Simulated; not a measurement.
# GeCl2 (built on the sites of a database entry of GeI2): from the cell to its phonons

How does GeCl2 (built on the sites of a database entry of GeI2) vibrate, and is this structure a minimum?

Main program and level: unnamed code; DFT PBEsol, scalar-relativistic, plane waves, PAW.

The structure was built from a prototype and need not be the compound's stable phase.

## (1) The starting structure

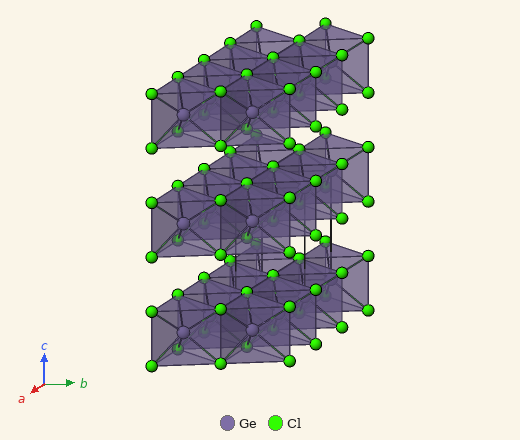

Start, viewed slightly off an axis; germanium purple, chlorine green. 3×1×2 cells are drawn. Some periodic images of atoms are drawn too.

As a file:

```cif
data_structure
_symmetry_space_group_name_H-M 'P-6m2'
_symmetry_Int_Tables_number 187
_cell_length_a 3.5083
_cell_length_b 3.5083
_cell_length_c 5.6829
_cell_angle_alpha 90.000
_cell_angle_beta 90.000
_cell_angle_gamma 120.000
_cell_volume 60.58
loop_
_atom_site_label
_atom_site_type_symbol
_atom_site_symmetry_multiplicity
_atom_site_Wyckoff_symbol
_atom_site_fract_x
_atom_site_fract_y
_atom_site_fract_z
_atom_site_occupancy
Ge1 Ge 1 a 0.00000 0.00000 0.00000 1
Cl1 Cl 2 h 0.33333 0.66667 0.25000 1
```

## (2) Coarse relaxation

The start is far from rest, so a relaxation with loose tolerances brings it close first.

Input file input.yaml:

```yaml
crystal:
  lattice:
    - [3.50829, 0.0, 0.0]
    - [-1.75415, 3.03827, 0.0]
    - [0.0, 0.0, 5.68292]
  atoms:
    - { symbol: Ge, position: [0.0, 0.0, 0.0] }
    - { symbol: Cl, position: [0.3333333333, 0.6666666667, 0.25] }
    - { symbol: Cl, position: [0.3333333333, 0.6666666667, 0.75] }
kpoints:
  mp_grid: { grid: [6, 6, 4] }
hamiltonian:
  xc: pbesol
scf:
  occupations: { method: gaussian, width: 0.1 }
output:
  forces: true
  stress: true
  eigenvalues: true
relax:
  adjacent_minimum: "off"
  f_tol: 0.05
  max_steps: 80
  cell: { stress_tol: 0.5 }
```

The run is started by

```
$ dft run input.yaml --threads 4 --pin off --max-ram 7168MiB --backend cpu --events-out ev --progress --plain --runs-dir out
```

Numbers of over 12 decimals in the logs are rounded to 6 here.

Log:

```text
The last accepted step is kept in <dir> (removed where the run ends without a failure and the disk answers)
Engine: dft, aarch64-unknown-linux-gnu
Pseudopotentials: kind: paw
Pseudopotential: Ge, paw, valence charge 14, recommended cutoff 420 eV (normal), Ge.paw
Pseudopotential: Cl, paw, valence charge 7, recommended cutoff 420 eV (normal), Cl.paw
Functional definition: PBEsol
  exchange = pbesol_x
[...]
F+E_penalty+E_count = -6377.02786023 eV   max|allowed force component| = 9.100e-3 eV/Å   (the final SCF, on the basis selected at the relaxed cell)
  cell:  # Å, volume = 85.4558 Å³
    - [3.702989, 3.0469562275123376e-6, 0.0]
    - [-1.851497, 3.206881, 0.0]
    - [0.0, 0.0, 7.196249]
  atoms:
    - { symbol: Ge, position: [0, -2.8783559898885975e-17, 0.0] }
    - { symbol: Cl, position: [0.333333, 0.666667, 0.226435] }
    - { symbol: Cl, position: [0.333333, 0.666667, 0.773565] }
[key lines of the parts left out:]
SCF converged after 7 iterations
Free energy (F): -6377.027860 eV
Fermi energy:    3.364072 eV
P = ⅓ Tr σ = 0.0575 GPa (0.575 kbar)
```

The job ended after 10 s (4 threads of Arm Neoverse V1, shared host; peak memory 0.4 GiB).

Step by step:

```csv
step,energy less that of the first step (eV),largest force component (eV/Å),pressure (GPa),volume (Å³)
1,0.0000,1.9162,20.02,60.58
2,-0.6827,0.4007,9.32,65.85
3,-0.9382,0.1748,4.22,71.19
4,-1.0324,0.0740,0.87,76.28
5,-1.0512,0.0112,-0.04,79.84
6*,-1.0729,0.0121,0.44,79.84
7,-1.0854,0.0024,0.17,82.70
8,-1.0871,0.0020,0.09,83.96
9,-1.0878,0.0092,0.05,85.46
10*,-1.0884,0.0091,0.06,85.46
```

Relaxation steps marked * repeat the geometry before them on a plane-wave basis chosen anew for their cell, so energy and pressure can jump there.

Forces are held to the 12 operations that the run works with; a distortion that breaks them can't arise in this run.

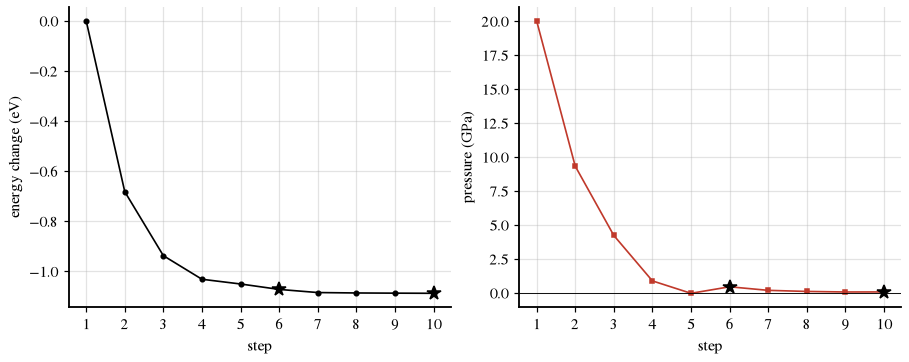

Energy and pressure along the relaxation. Stars mark steps on a basis chosen anew.

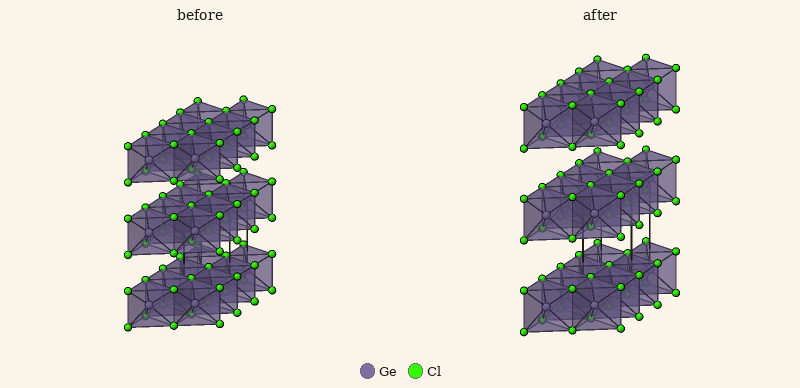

The structure before and after the relaxation, drawn at the same scale.

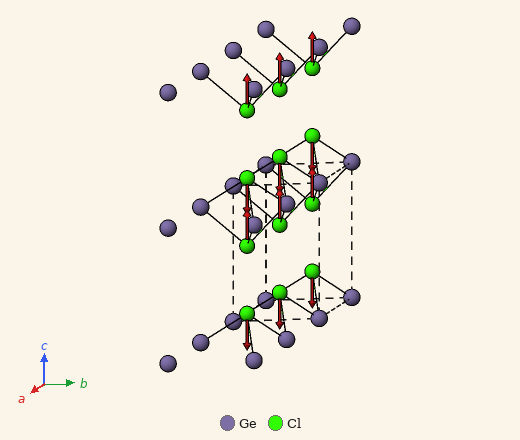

Displacements in the relaxation, exaggerated, measured against the changing cell; the longest in the cell stands for 0.17 Å. Bonds to atoms that aren't drawn are left out. 3×1×2 cells are drawn. Some periodic images of atoms are drawn too.

```csv
cell as run,before,after,change
a (Å),3.508,3.703,+5.5 %
b (Å),3.508,3.703,+5.5 %
c (Å),5.683,7.196,+26.6 %
volume (Å³/atom),20.19,28.49,+41.1 %
```

The atoms that moved most (Å, as changes of fractional coordinates times the final cell):

```csv
atom,dx,dy,dz,length
Cl3,0.000,0.000,0.170,0.170
Cl2,0.000,0.000,-0.170,0.170
```

The relaxed structure:

```
Ge Cl
1.0
     3.70299    0.00000    0.00000
    -1.85150    3.20688    0.00000
     0.00000    0.00000    7.19625
Ge Cl
1 2
Cartesian
  0.0000 0.0000 0.0000
  0.0000 2.1379 1.6295
  0.0000 2.1379 5.5668
```

A gap read on the k-mesh alone can miss the band edges.

Numbers from this step:

| Item | Value |
| --- | --- |
| pressure | 0.05747 GPa |
| gap on the k-mesh | 2.609 eV |
| volume per atom | 28.49 Å³ |
| direct gap on mesh | 2.935 eV |

In this step the volume went from 20.19 to 28.49 Å³/atom.

## (3) Relaxation

The cell and atoms are relaxed, since residual forces and stress would shift the frequencies.

Input file input.yaml:

```yaml
crystal:
  lattice:
    - [3.7029892209, 3.047e-06, 0.0]
    - [-1.8514972492, 3.2068812118, 0.0]
    - [0.0, 0.0, 7.1962487452]
  atoms:
    - { symbol: Ge, position: [0.0, 0.0, 0.0] }
    - { symbol: Cl, position: [0.3333333333, 0.6666666667, 0.2264350537] }
    - { symbol: Cl, position: [0.3333333333, 0.6666666667, 0.7735649463] }
kpoints:
  mp_grid: { grid: [6, 6, 4] }
hamiltonian:
  xc: pbesol
scf:
  occupations: { method: gaussian, width: 0.02 }
output:
  forces: true
  stress: true
  eigenvalues: true
relax:
  adjacent_minimum: "off"
  f_tol: 0.005
  max_steps: 80
  cell: { stress_tol: 0.05 }
```

Log:

```text
[...]
Crystal: 3 atoms, lattice volume = 85.456 Å³
Basis set: ecut = 420 eV, 1657 PW (Γ), exchange–correlation on 50×50×100 points (8 copies of the dense FFT grid, shifted against one another)
Bands: 18, of which v1, the nominal top of the filled ones, is band 14 counted from 1 (13 counted from 0)
Symmetry: 12 space group operations
[...]
k-points: 21 of 144 (time reversal used)
[...]
cell:  # Å, volume = 87.2623 Å³
    - [3.703206, 3.0471609927912374e-6, -1.4402368428443156e-18]
    - [-1.851605, 3.207069, 7.201194477406126e-19]
    - [-2.798901631826028e-18, 0, 7.347510]
  atoms:
    - { symbol: Ge, position: [0, -2.878355989888597e-17, -3.220403054068355e-19] }
    - { symbol: Cl, position: [0.333333, 0.666667, 0.222007] }
    - { symbol: Cl, position: [0.333333, 0.666667, 0.777993] }
[key lines of the parts left out:]
SCF converged after 8 iterations
Free energy (F): -6377.028266 eV
Fermi energy:    3.171175 eV
P = ⅓ Tr σ = -0.0057 GPa (-0.057 kbar)
```

It took 6.9 s on 4 threads; peak memory 0.4 GiB.

Step by step:

```csv
step,energy less that of the first step (eV),largest force component (eV/Å),pressure (GPa),volume (Å³)
1,0.0000,0.0091,0.06,85.46
2,-0.0001,0.0115,-0.01,85.58
3,-0.0001,0.0097,-0.02,85.83
4,-0.0003,0.0001,-0.01,86.97
5,-0.0003,0.0002,-0.01,87.26
6*,-0.0004,0.0002,-0.01,87.26
```

Relaxation steps marked * repeat the geometry before them on a plane-wave basis chosen anew for their cell, so energy and pressure can jump there.

Forces are held to the 12 operations that the run works with; a distortion that breaks them can't arise in this run.

```csv
"conventional cell, symmetrised",before,after,change
a (Å),3.703,3.703,+0.0 %
b (Å),3.703,3.703,+0.0 %
c (Å),7.196,7.348,+2.1 %
volume (Å³/atom),28.49,29.09,+2.1 %
```

The atoms that moved most (Å, as changes of fractional coordinates times the final cell):

```csv
atom,dx,dy,dz,length
Cl2,0.000,0.000,-0.033,0.033
Cl3,0.000,0.000,0.033,0.033
```

Final coordinates:

```xyz
3
Lattice="3.7032 0.0000 0.0000 -1.8516 3.2071 0.0000 0.0000 0.0000 7.3475" Properties=species:S:1:pos:R:3 pbc="T T T"
Ge    0.0000    0.0000    0.0000
Cl    0.0000    2.1380    1.6312
Cl    0.0000    2.1380    5.7163
```

Numbers from this step:

```
pressure          : -0.005688 GPa
gap on the k-mesh : 2.637 eV
volume per atom   : 29.09 Å³
```

In this step the volume went from 28.49 to 29.09 Å³/atom.

## (4) Relaxing to small forces for the phonons

Phonons need a cell at rest on their own settings, so the relaxation is repeated with tight tolerances on forces and stress on the k mesh and occupations of the first response run.

Input file input.yaml:

```yaml
crystal:
  lattice:
    - [3.7032055075, 3.0472e-06, 0.0]
    - [-1.8516053927, 3.2070685214, 0.0]
    - [0.0, 0.0, 7.3475103334]
  atoms:
    - { symbol: Ge, position: [0.0, 0.0, 0.0] }
    - { symbol: Cl, position: [0.3333333333, 0.6666666667, 0.2220071597] }
    - { symbol: Cl, position: [0.3333333333, 0.6666666667, 0.7779928403] }
kpoints:
  mp_grid: { grid: [6, 6, 4] }
hamiltonian:
  xc: pbesol
scf:
  occupations: { method: fixed }
output:
  forces: true
  stress: true
  eigenvalues: true
  write_density: true
  write_potential: true
  elf: true
  volumetric_format: npy
relax:
  adjacent_minimum: "off"
  f_tol: 0.001
  max_steps: 60
  cell: { stress_tol: 0.01 }
```

Log:

```text
[...]
Crystal: 3 atoms, lattice volume = 87.262 Å³
Basis set: ecut = 420 eV, 1741 PW (Γ), exchange–correlation on 50×50×100 points (8 copies of the dense FFT grid, shifted against one another)
Bands: 18, of which v1, the nominal top of the filled ones, is band 14 counted from 1 (13 counted from 0)
Symmetry: 12 space group operations
[...]
k-points: 21 of 144 (time reversal used)
[...]
--- Relaxed structure (8 steps of the walk, 7 accepted, 1 SCFs on fresh bases) ---
[...]
cell:  # Å, volume = 87.4227 Å³
    - [3.702419, 3.046551470140079e-6, 0.0]
    - [-1.851212, 3.206388, 0.0]
    - [0.0, 0.0, 7.364144]
  atoms:
    - { symbol: Ge, position: [0.0, -2.878355989888598e-17, 0.0] }
    - { symbol: Cl, position: [0.333333, 0.666667, 0.221551] }
    - { symbol: Cl, position: [0.333333, 0.666667, 0.778449] }
[key lines of the parts left out:]
SCF converged after 9 iterations
Free energy (F): -6377.028267 eV
Fermi energy:    1.835491 eV
P = ⅓ Tr σ = -0.0000 GPa (-0.000 kbar)
```

The job ended after 10 s (4 threads; peak memory 0.4 GiB; 38 s of CPU time).

Step by step:

```csv
step,energy less that of the first step (eV),largest force component (eV/Å),pressure (GPa),volume (Å³)
1,0.0000,0.0001,-0.01,87.26
2,0.0000,0.0013,0.00,87.23
3,0.0000,0.0028,0.02,87.23
4,0.0000,0.0001,0.00,87.24
5,0.0000,0.0006,0.00,87.26
6,0.0000,0.0014,0.01,87.32
7,0.0000,0.0006,0.00,87.37
8,0.0000,0.0000,0.00,87.42
9*,0.0000,0.0000,0.00,87.42
```

Relaxation steps marked * repeat the geometry before them on a plane-wave basis chosen anew for their cell, so energy and pressure can jump there. Relaxation step 3 was tried and not accepted.

The run keeps the 12 symmetry operations that it works with, so distortions that break them were not tested.

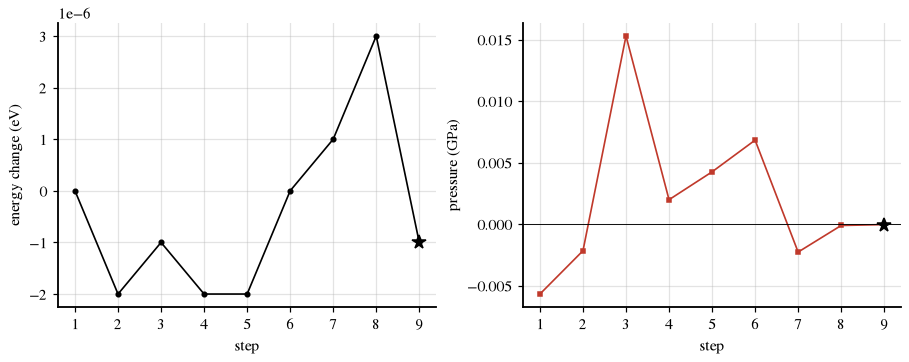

Energy and pressure along the relaxation. Stars mark steps on a basis chosen anew.

```csv
"conventional cell, symmetrised",before,after,change
a (Å),3.703,3.702,-0.0 %
b (Å),3.703,3.702,-0.0 %
c (Å),7.348,7.364,+0.2 %
volume (Å³/atom),29.09,29.14,+0.2 %
```

The relaxed structure:

```xyz
3
Lattice="3.7024 0.0000 0.0000 -1.8512 3.2064 0.0000 0.0000 0.0000 7.3641" Properties=species:S:1:pos:R:3 pbc="T T T"
Ge    0.0000    0.0000    0.0000
Cl    0.0000    2.1376    1.6315
Cl    0.0000    2.1376    5.7326
```

This step gave:

* pressure: -3.46e-5 GPa
* gap on the k-mesh: 2.638 eV
* volume per atom: 29.14 Å³
* direct gap on mesh: 2.934 eV

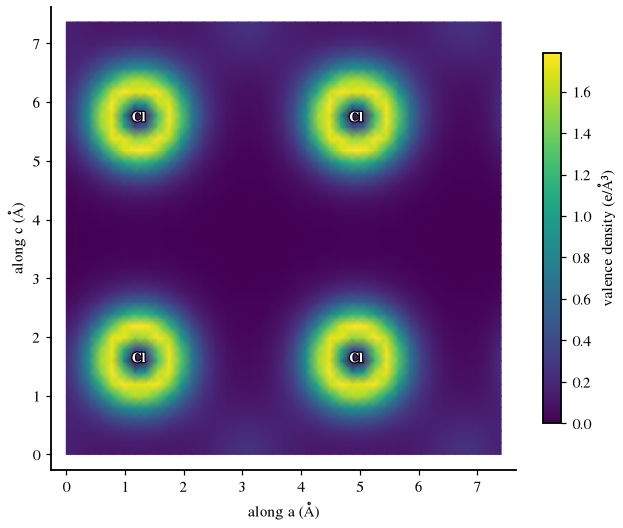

Valence density in the ac plane at fractional y = 0.667, with atoms of Cl within 0.2 Å of it. It is the smooth field of the valence electrons, not physical close to the nuclei.

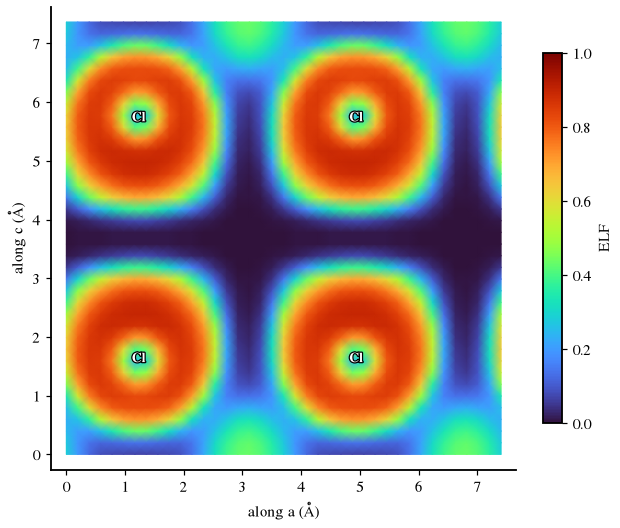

ELF in the ac plane at fractional y = 0.667, with atoms of Cl within 0.2 Å of it. It is the smooth field of the valence electrons, not physical close to the nuclei.

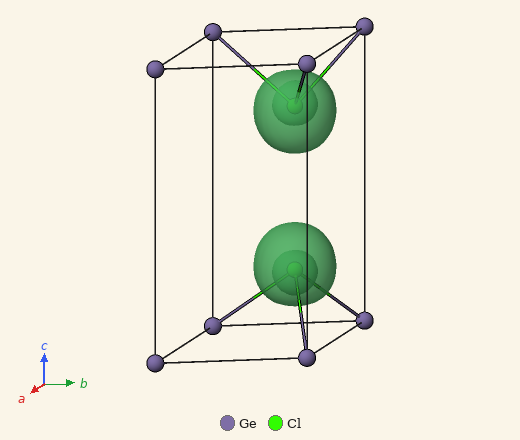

Surface of ELF = 0.82. Bonds to atoms that aren't drawn are left out.

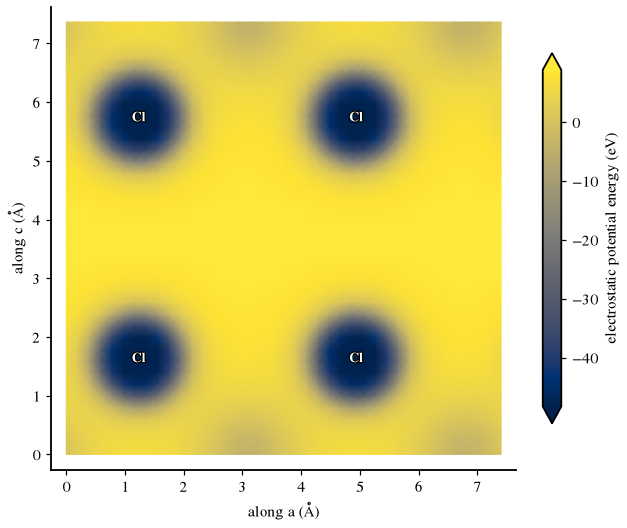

Electrostatic potential energy in the ac plane at fractional y = 0.667, with atoms of Cl within 0.2 Å of it. With pseudopotentials it is smooth inside the atoms' cores, unlike the true potential.

The largest force component left is 0.0067 meV/Å and the pressure is 0.000 GPa, within the tolerances set. The cell now holds 29.14 Å³/atom.

(Part 1 of 2 ends here.)

[Logs are printed without paths, hosts, clocks, repeated set-up lines and the standing remarks that a program may print on its own settings, such as how far it seeks lower states.]

[Hosts, paths, dates, database ids (printed as entryN), source tags and the programs' standing remarks are cut or masked in the printed files.]
